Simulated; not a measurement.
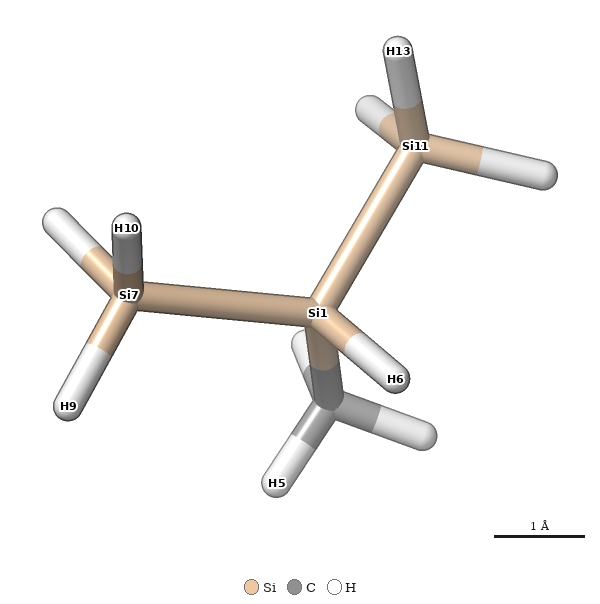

Figure 1. The structure as given in the input (stick view, seen at a tilt; atoms are numbered from 1 in the order of the input).

Run report: CH10Si3, molecular dynamics (part 1 of 4)

The run: molecular dynamics of CH10Si3. Method and program: RKS PBE0-D4/STO-3G.

It belongs to a series of runs on one base structure; here: dynamics from the last frame of an earlier run. Figures and captions count atoms from 1; the log counts them from 0 in places.

**Input**
```yaml
crystal:
  periodic: [false, false, false]
  atoms:
    - { symbol: Si, position_ang: [-0.105864, 0.07475, -0.059752] }
    - { symbol: C, position_ang: [-0.029908, 0.064141, 1.833232] }
    - { symbol: H, position_ang: [-0.987912, -0.269251, 2.214734] }
    - { symbol: H, position_ang: [0.796707, -0.610321, 2.143637] }
    - { symbol: H, position_ang: [0.29115, 1.042941, 2.189785] }
    - { symbol: H, position_ang: [1.308105, -0.007822, -0.46619] }
    - { symbol: Si, position_ang: [-1.109323, 1.917607, -0.97186] }
    - { symbol: H, position_ang: [-2.498147, 1.937775, -0.697655] }
    - { symbol: H, position_ang: [-0.529024, 3.187007, -0.596316] }
    - { symbol: H, position_ang: [-1.124294, 1.869419, -2.411038] }
    - { symbol: Si, position_ang: [-0.980823, -1.915352, -0.538094] }
    - { symbol: H, position_ang: [-2.117223, -2.04511, 0.359677] }
    - { symbol: H, position_ang: [-1.423168, -2.049562, -1.917948] }
    - { symbol: H, position_ang: [0.0181, -2.938743, -0.210082] }
basis:
  gaussian: { orbitals: STO-3G }
hamiltonian:
  xc: pbe0
  dispersion: d4
md:
  timestep: 0.5
  n_steps: 250
  ensemble: nvt_nose_hoover
  temperature: 300.0
  initial_velocities: maxwell_boltzmann
  seed: 313687
  nose_hoover: { tau: 300.0, chain_length: 3 }
  temperature_schedule:
    - { n_steps: 62, end_temperature: 300.0 }
    - { n_steps: 188, end_temperature: 900.0 }
```

Run on 1 thread of Arm Neoverse V2, 24 GiB of memory available, shared host.

Launched with:
```bash
dft run input.yaml --threads 1 --pin off --max-ram 2048MiB --backend cpu --events-out ev --progress --plain --runs-dir out
```

**Log**
```
Engine: dft, aarch64-unknown-linux-gnu
Functional definition: PBE0
  parameter a = 0.25
  parameter kappa = 0.804
  parameter beta = 0.06672455060314922
  exchange = (1 - a)*pbe_x(kappa = kappa, mu = beta*pi^2/3) + a*exact_x
  correlation = pbe_c(beta = beta)
552 factors; integrals over basis functions are off by at most 1.2e-5 eV
mean field evaluation 1: about -24534.8713 eV, gradient 1.8e1 eV
mean field evaluation 2: about -24535.5434 eV, gradient 1.2e1 eV
mean field evaluation 4: about -24536.0733 eV, gradient 3.0e-1 eV
mean field evaluation 8: about -24536.0236 eV, gradient 8.4e-4 eV
mean field -24536.02357281 eV, -901.6822351867 hartree, gradient 4.9e-6 eV, S^2 0.000000; 0 other end points of the search recorded, 0 dependent functions left out
the calculation of the forces begins
reference -24536.02359276 eV, -901.6822359198 hartree; 29, 29 occupied and 13, 13 virtual orbitals, 552 factors
md step     0: t =     0.00 fs  T =   300.0 K (target 300.0 K)  F+E_penalty+E_count = -24536.31344278 eV  E_kin = 0.465336 eV  conserved = -24535.84810679 eV  (19 SCF iters)
these checks for a lower state are left out or cut short: starts, cluster_reference, orbital_swaps, neighbouring_geometries, increment
552 factors; integrals over basis functions are off by at most 1.2e-5 eV
mean field evaluation 16: about -24536.0464 eV, gradient 3.4e-5 eV
mean field -24536.04641920 eV, -901.6830747760 hartree, gradient 1.4e-5 eV, S^2 0.000000; 0 other end points of the search recorded, 0 dependent functions left out
the calculation of the forces begins
reference -24536.04643915 eV, -901.6830755090 hartree; 29, 29 occupied and 13, 13 virtual orbitals, 552 factors
md step     1: t =     0.50 fs  T =   314.5 K (target 300.0 K)  F+E_penalty+E_count = -24536.33628263 eV  E_kin = 0.487809 eV  conserved = -24535.84847356 eV  (22 SCF iters)
[... from here on the SCF iterations and repeated set-up lines of each step are left out, up to the last step ...]
md step     2: t =     1.00 fs  T =   315.7 K (target 300.0 K)  F+E_penalty+E_count = -24536.33816737 eV  E_kin = 0.489723 eV  conserved = -24535.84844393 eV  (22 SCF iters)
md step     3: t =     1.50 fs  T =   304.1 K (target 300.0 K)  F+E_penalty+E_count = -24536.31969584 eV  E_kin = 0.471633 eV  conserved = -24535.84806292 eV  (22 SCF iters)
md step     4: t =     2.00 fs  T =   283.3 K (target 300.0 K)  F+E_penalty+E_count = -24536.28692601 eV  E_kin = 0.439444 eV  conserved = -24535.84748107 eV  (22 SCF iters)
md step     5: t =     2.50 fs  T =   259.3 K (target 300.0 K)  F+E_penalty+E_count = -24536.24903069 eV  E_kin = 0.402142 eV  conserved = -24535.84688823 eV  (22 SCF iters)
md step     6: t =     3.00 fs  T =   237.8 K (target 300.0 K)  F+E_penalty+E_count = -24536.21532827 eV  E_kin = 0.368878 eV  conserved = -24535.84644926 eV  (22 SCF iters)
md step     7: t =     3.50 fs  T =   223.3 K (target 300.0 K)  F+E_penalty+E_count = -24536.19270009 eV  E_kin = 0.346438 eV  conserved = -24535.84626238 eV  (22 SCF iters)
md step     8: t =     4.00 fs  T =   217.7 K (target 300.0 K)  F+E_penalty+E_count = -24536.18404553 eV  E_kin = 0.337702 eV  conserved = -24535.84634453 eV  (22 SCF iters)
md step     9: t =     4.50 fs  T =   220.1 K (target 300.0 K)  F+E_penalty+E_count = -24536.18802549 eV  E_kin = 0.341394 eV  conserved = -24535.84663377 eV  (22 SCF iters)
md step    10: t =     5.00 fs  T =   227.6 K (target 300.0 K)  F+E_penalty+E_count = -24536.20003269 eV  E_kin = 0.353023 eV  conserved = -24535.84701420 eV  (23 SCF iters)
md step    11: t =     5.50 fs  T =   236.4 K (target 300.0 K)  F+E_penalty+E_count = -24536.21399440 eV  E_kin = 0.366643 eV  conserved = -24535.84735860 eV  (23 SCF iters)
md step    12: t =     6.00 fs  T =   242.9 K (target 300.0 K)  F+E_penalty+E_count = -24536.22435407 eV  E_kin = 0.376792 eV  conserved = -24535.84757221 eV  (23 SCF iters)
md step    13: t =     6.50 fs  T =   245.0 K (target 300.0 K)  F+E_penalty+E_count = -24536.22756706 eV  E_kin = 0.379964 eV  conserved = -24535.84761736 eV  (23 SCF iters)
md step    14: t =     7.00 fs  T =   241.9 K (target 300.0 K)  F+E_penalty+E_count = -24536.22272572 eV  E_kin = 0.375231 eV  conserved = -24535.84751317 eV  (23 SCF iters)
md step    15: t =     7.50 fs  T =   234.7 K (target 300.0 K)  F+E_penalty+E_count = -24536.21131644 eV  E_kin = 0.364028 eV  conserved = -24535.84731072 eV  (23 SCF iters)
md step    16: t =     8.00 fs  T =   225.3 K (target 300.0 K)  F+E_penalty+E_count = -24536.19644526 eV  E_kin = 0.349406 eV  conserved = -24535.84706613 eV  (23 SCF iters)
md step    17: t =     8.50 fs  T =   216.1 K (target 300.0 K)  F+E_penalty+E_count = -24536.18197144 eV  E_kin = 0.335186 eV  conserved = -24535.84681710 eV  (20 SCF iters)
md step    18: t =     9.00 fs  T =   209.7 K (target 300.0 K)  F+E_penalty+E_count = -24536.17188551 eV  E_kin = 0.325339 eV  conserved = -24535.84658376 eV  (23 SCF iters)
md step    19: t =     9.50 fs  T =   208.6 K (target 300.0 K)  F+E_penalty+E_count = -24536.16994678 eV  E_kin = 0.323606 eV  conserved = -24535.84638387 eV  (23 SCF iters)
md step    20: t =    10.00 fs  T =   214.8 K (target 300.0 K)  F+E_penalty+E_count = -24536.17932473 eV  E_kin = 0.333114 eV  conserved = -24535.84625942 eV  (23 SCF iters)
md step    21: t =    10.50 fs  T =   229.3 K (target 300.0 K)  F+E_penalty+E_count = -24536.20190958 eV  E_kin = 0.355687 eV  conserved = -24535.84627901 eV  (23 SCF iters)
md step    22: t =    11.00 fs  T =   252.0 K (target 300.0 K)  F+E_penalty+E_count = -24536.23725594 eV  E_kin = 0.390809 eV  conserved = -24535.84651095 eV  (23 SCF iters)
md step    23: t =    11.50 fs  T =   280.2 K (target 300.0 K)  F+E_penalty+E_count = -24536.28158258 eV  E_kin = 0.434683 eV  conserved = -24535.84697323 eV  (22 SCF iters)
md step    24: t =    12.00 fs  T =   309.5 K (target 300.0 K)  F+E_penalty+E_count = -24536.32757628 eV  E_kin = 0.480068 eV  conserved = -24535.84759284 eV  (23 SCF iters)
md step    25: t =    12.50 fs  T =   333.6 K (target 300.0 K)  F+E_penalty+E_count = -24536.36557778 eV  E_kin = 0.517463 eV  conserved = -24535.84821068 eV  (23 SCF iters)
md step    26: t =    13.00 fs  T =   346.5 K (target 300.0 K)  F+E_penalty+E_count = -24536.38604818 eV  E_kin = 0.537517 eV  conserved = -24535.84863953 eV  (23 SCF iters)
md step    27: t =    13.50 fs  T =   344.2 K (target 300.0 K)  F+E_penalty+E_count = -24536.38246431 eV  E_kin = 0.533849 eV  conserved = -24535.84873520 eV  (23 SCF iters, 3 dispersion substeps)
md step    28: t =    14.00 fs  T =   325.7 K (target 300.0 K)  F+E_penalty+E_count = -24536.35354785 eV  E_kin = 0.505232 eV  conserved = -24535.84844642 eV  (23 SCF iters, 3 dispersion substeps)
md step    29: t =    14.50 fs  T =   294.2 K (target 300.0 K)  F+E_penalty+E_count = -24536.30405232 eV  E_kin = 0.456364 eV  conserved = -24535.84782888 eV  (23 SCF iters, 3 dispersion substeps)
md step    30: t =    15.00 fs  T =   255.9 K (target 300.0 K)  F+E_penalty+E_count = -24536.24387446 eV  E_kin = 0.396993 eV  conserved = -24535.84703009 eV  (23 SCF iters, 3 dispersion substeps)
md step    31: t =    15.50 fs  T =   218.9 K (target 300.0 K)  F+E_penalty+E_count = -24536.18570640 eV  E_kin = 0.339605 eV  conserved = -24535.84625812 eV  (23 SCF iters, 3 dispersion substeps)
md step    32: t =    16.00 fs  T =   191.0 K (target 300.0 K)  F+E_penalty+E_count = -24536.14176744 eV  E_kin = 0.296206 eV  conserved = -24535.84572534 eV  (22 SCF iters, 3 dispersion substeps)
md step    33: t =    16.50 fs  T =   177.3 K (target 300.0 K)  F+E_penalty+E_count = -24536.12048161 eV  E_kin = 0.275070 eV  conserved = -24535.84558268 eV  (22 SCF iters, 3 dispersion substeps)
md step    34: t =    17.00 fs  T =   179.5 K (target 300.0 K)  F+E_penalty+E_count = -24536.12412451 eV  E_kin = 0.278437 eV  conserved = -24535.84586625 eV  (23 SCF iters, 3 dispersion substeps)
md step    35: t =    17.50 fs  T =   194.7 K (target 300.0 K)  F+E_penalty+E_count = -24536.14826456 eV  E_kin = 0.301972 eV  conserved = -24535.84648003 eV  (20 SCF iters, 3 dispersion substeps)
md step    36: t =    18.00 fs  T =   216.8 K (target 300.0 K)  F+E_penalty+E_count = -24536.18325369 eV  E_kin = 0.336223 eV  conserved = -24535.84722775 eV  (23 SCF iters, 3 dispersion substeps)
md step    37: t =    18.50 fs  T =   238.3 K (target 300.0 K)  F+E_penalty+E_count = -24536.21731123 eV  E_kin = 0.369646 eV  conserved = -24535.84787426 eV  (23 SCF iters, 3 dispersion substeps)
md step    38: t =    19.00 fs  T =   252.9 K (target 300.0 K)  F+E_penalty+E_count = -24536.24023234 eV  E_kin = 0.392234 eV  conserved = -24535.84821971 eV  (23 SCF iters, 3 dispersion substeps)
md step    39: t =    19.50 fs  T =   257.0 K (target 300.0 K)  F+E_penalty+E_count = -24536.24653231 eV  E_kin = 0.398599 eV  conserved = -24535.84816929 eV  (23 SCF iters, 3 dispersion substeps)
md step    40: t =    20.00 fs  T =   251.1 K (target 300.0 K)  F+E_penalty+E_count = -24536.23693753 eV  E_kin = 0.389416 eV  conserved = -24535.84777069 eV  (23 SCF iters, 3 dispersion substeps)
md step    41: t =    20.50 fs  T =   239.0 K (target 300.0 K)  F+E_penalty+E_count = -24536.21763522 eV  E_kin = 0.370700 eV  conserved = -24535.84719882 eV  (23 SCF iters, 3 dispersion substeps)
md step    42: t =    21.00 fs  T =   226.4 K (target 300.0 K)  F+E_penalty+E_count = -24536.19757159 eV  E_kin = 0.351177 eV  conserved = -24535.84667135 eV  (23 SCF iters, 3 dispersion substeps)
md step    43: t =    21.50 fs  T =   218.6 K (target 300.0 K)  F+E_penalty+E_count = -24536.18506733 eV  E_kin = 0.339010 eV  conserved = -24535.84634794 eV  (23 SCF iters, 3 dispersion substeps)
md step    44: t =    22.00 fs  T =   218.8 K (target 300.0 K)  F+E_penalty+E_count = -24536.18530513 eV  E_kin = 0.339335 eV  conserved = -24535.84627420 eV  (23 SCF iters, 3 dispersion substeps)
md step    45: t =    22.50 fs  T =   227.9 K (target 300.0 K)  F+E_penalty+E_count = -24536.19952311 eV  E_kin = 0.353433 eV  conserved = -24535.84640946 eV  (22 SCF iters, 3 dispersion substeps)
md step    46: t =    23.00 fs  T =   244.5 K (target 300.0 K)  F+E_penalty+E_count = -24536.22556866 eV  E_kin = 0.379216 eV  conserved = -24535.84668727 eV  (22 SCF iters, 3 dispersion substeps)
md step    47: t =    23.50 fs  T =   265.8 K (target 300.0 K)  F+E_penalty+E_count = -24536.25894073 eV  E_kin = 0.412245 eV  conserved = -24535.84704836 eV  (22 SCF iters, 3 dispersion substeps)
md step    48: t =    24.00 fs  T =   288.0 K (target 300.0 K)  F+E_penalty+E_count = -24536.29379297 eV  E_kin = 0.446729 eV  conserved = -24535.84743541 eV  (22 SCF iters, 3 dispersion substeps)
md step    49: t =    24.50 fs  T =   307.2 K (target 300.0 K)  F+E_penalty+E_count = -24536.32391200 eV  E_kin = 0.476523 eV  conserved = -24535.84778139 eV  (23 SCF iters, 3 dispersion substeps)
md step    50: t =    25.00 fs  T =   319.9 K (target 300.0 K)  F+E_penalty+E_count = -24536.34380878 eV  E_kin = 0.496210 eV  conserved = -24535.84801358 eV  (23 SCF iters, 3 dispersion substeps)
md step    51: t =    25.50 fs  T =   323.8 K (target 300.0 K)  F+E_penalty+E_count = -24536.34983789 eV  E_kin = 0.502197 eV  conserved = -24535.84807837 eV  (23 SCF iters, 3 dispersion substeps)
md step    52: t =    26.00 fs  T =   318.2 K (target 300.0 K)  F+E_penalty+E_count = -24536.34102913 eV  E_kin = 0.493532 eV  conserved = -24535.84795687 eV  (23 SCF iters, 3 dispersion substeps)
md step    53: t =    26.50 fs  T =   304.4 K (target 300.0 K)  F+E_penalty+E_count = -24536.31936680 eV  E_kin = 0.472176 eV  conserved = -24535.84767102 eV  (20 SCF iters, 3 dispersion substeps)
md step    54: t =    27.00 fs  T =   285.4 K (target 300.0 K)  F+E_penalty+E_count = -24536.28942708 eV  E_kin = 0.442650 eV  conserved = -24535.84727819 eV  (23 SCF iters, 3 dispersion substeps)
md step    55: t =    27.50 fs  T =   265.0 K (target 300.0 K)  F+E_penalty+E_count = -24536.25746213 eV  E_kin = 0.411122 eV  conserved = -24535.84685936 eV  (23 SCF iters, 3 dispersion substeps)
md step    56: t =    28.00 fs  T =   247.7 K (target 300.0 K)  F+E_penalty+E_count = -24536.23012057 eV  E_kin = 0.384155 eV  conserved = -24535.84650299 eV  (23 SCF iters, 3 dispersion substeps)
md step    57: t =    28.50 fs  T =   236.8 K (target 300.0 K)  F+E_penalty+E_count = -24536.21306266 eV  E_kin = 0.367334 eV  conserved = -24535.84628384 eV  (23 SCF iters, 3 dispersion substeps)
md step    58: t =    29.00 fs  T =   234.7 K (target 300.0 K)  F+E_penalty+E_count = -24536.20978028 eV  E_kin = 0.364103 eV  conserved = -24535.84624951 eV  (23 SCF iters, 3 dispersion substeps)
md step    59: t =    29.50 fs  T =   241.8 K (target 300.0 K)  F+E_penalty+E_count = -24536.22084503 eV  E_kin = 0.375021 eV  conserved = -24535.84641401 eV  (23 SCF iters, 3 dispersion substeps)
md step    60: t =    30.00 fs  T =   256.3 K (target 300.0 K)  F+E_penalty+E_count = -24536.24364789 eV  E_kin = 0.397492 eV  conserved = -24535.84676451 eV  (23 SCF iters, 3 dispersion substeps)
md step    61: t =    30.50 fs  T =   274.6 K (target 300.0 K)  F+E_penalty+E_count = -24536.27259973 eV  E_kin = 0.425978 eV  conserved = -24535.84725157 eV  (23 SCF iters, 3 dispersion substeps)
md step    62: t =    31.00 fs  T =   291.9 K (target 300.0 K)  F+E_penalty+E_count = -24536.29994767 eV  E_kin = 0.452826 eV  conserved = -24535.84777334 eV  (23 SCF iters, 3 dispersion substeps)
md step    63: t =    31.50 fs  T =   303.0 K (target 301.6 K)  F+E_penalty+E_count = -24536.31742577 eV  E_kin = 0.469920 eV  conserved = -24535.84818165 eV  (22 SCF iters, 3 dispersion substeps)
md step    64: t =    32.00 fs  T =   303.6 K (target 304.8 K)  F+E_penalty+E_count = -24536.31857378 eV  E_kin = 0.470937 eV  conserved = -24535.84833614 eV  (23 SCF iters, 3 dispersion substeps)
md step    65: t =    32.50 fs  T =   292.4 K (target 308.0 K)  F+E_penalty+E_count = -24536.30091976 eV  E_kin = 0.453476 eV  conserved = -24535.84816709 eV  (23 SCF iters)
md step    66: t =    33.00 fs  T =   270.8 K (target 311.2 K)  F+E_penalty+E_count = -24536.26707276 eV  E_kin = 0.420113 eV  conserved = -24535.84770510 eV  (23 SCF iters)
md step    67: t =    33.50 fs  T =   243.7 K (target 314.4 K)  F+E_penalty+E_count = -24536.22426145 eV  E_kin = 0.377962 eV  conserved = -24535.84706526 eV  (23 SCF iters)
md step    68: t =    34.00 fs  T =   217.2 K (target 317.6 K)  F+E_penalty+E_count = -24536.18253094 eV  E_kin = 0.336907 eV  conserved = -24535.84640931 eV  (23 SCF iters)
md step    69: t =    34.50 fs  T =   198.0 K (target 320.7 K)  F+E_penalty+E_count = -24536.15218806 eV  E_kin = 0.307087 eV  conserved = -24535.84590409 eV  (23 SCF iters)
md step    70: t =    35.00 fs  T =   191.0 K (target 323.9 K)  F+E_penalty+E_count = -24536.14115665 eV  E_kin = 0.296288 eV  conserved = -24535.84568831 eV  (22 SCF iters)
md step    71: t =    35.50 fs  T =   198.5 K (target 327.1 K)  F+E_penalty+E_count = -24536.15282821 eV  E_kin = 0.307842 eV  conserved = -24535.84582455 eV  (20 SCF iters)
md step    72: t =    36.00 fs  T =   218.9 K (target 330.3 K)  F+E_penalty+E_count = -24536.18500366 eV  E_kin = 0.339565 eV  conserved = -24535.84629643 eV  (22 SCF iters)
md step    73: t =    36.50 fs  T =   247.6 K (target 333.5 K)  F+E_penalty+E_count = -24536.23022785 eV  E_kin = 0.384118 eV  conserved = -24535.84699120 eV  (22 SCF iters)
md step    74: t =    37.00 fs  T =   277.7 K (target 336.7 K)  F+E_penalty+E_count = -24536.27760736 eV  E_kin = 0.430790 eV  conserved = -24535.84772458 eV  (22 SCF iters)
md step    75: t =    37.50 fs  T =   302.0 K (target 339.9 K)  F+E_penalty+E_count = -24536.31572116 eV  E_kin = 0.468369 eV  conserved = -24535.84828907 eV  (23 SCF iters, 3 dispersion substeps)
md step    76: t =    38.00 fs  T =   314.8 K (target 343.1 K)  F+E_penalty+E_count = -24536.33588923 eV  E_kin = 0.488348 eV  conserved = -24535.84851052 eV  (23 SCF iters, 3 dispersion substeps)
md step    77: t =    38.50 fs  T =   314.3 K (target 346.3 K)  F+E_penalty+E_count = -24536.33487405 eV  E_kin = 0.487566 eV  conserved = -24535.84830991 eV  (23 SCF iters, 3 dispersion substeps)
```

The PBE0-D4/STO-3G dynamics run behind this (14 atoms in its input) needed 10 min of wall time on one thread of Arm Neoverse V2. The machine was shared, so the time is rough. The program was a development build.
